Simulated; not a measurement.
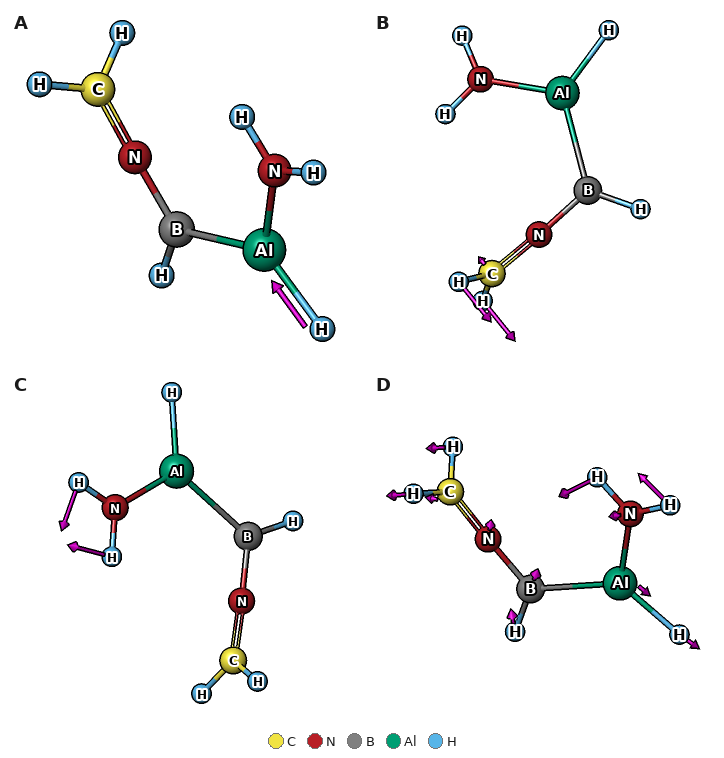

4 normal modes of one molecule or complex, as arrows. Harmonic vibrations computed with RKS PBE0-D4/def2-TZVP at a stationary point of the same level.

> Match the panels to the wavenumbers 210 cm⁻¹, 996 cm⁻¹, 1566 cm⁻¹, 1898 cm⁻¹.

A: 1898 cm⁻¹, Al–H stretching
B: 996 cm⁻¹
C: 1566 cm⁻¹, angle bending
D: 210 cm⁻¹, angle bending

The PBE0-D4/def2-TZVP vibrational analysis behind this (11 atoms in its input) took 1.9 min of wall time on 4 threads (processor not recorded). The program was a development build.
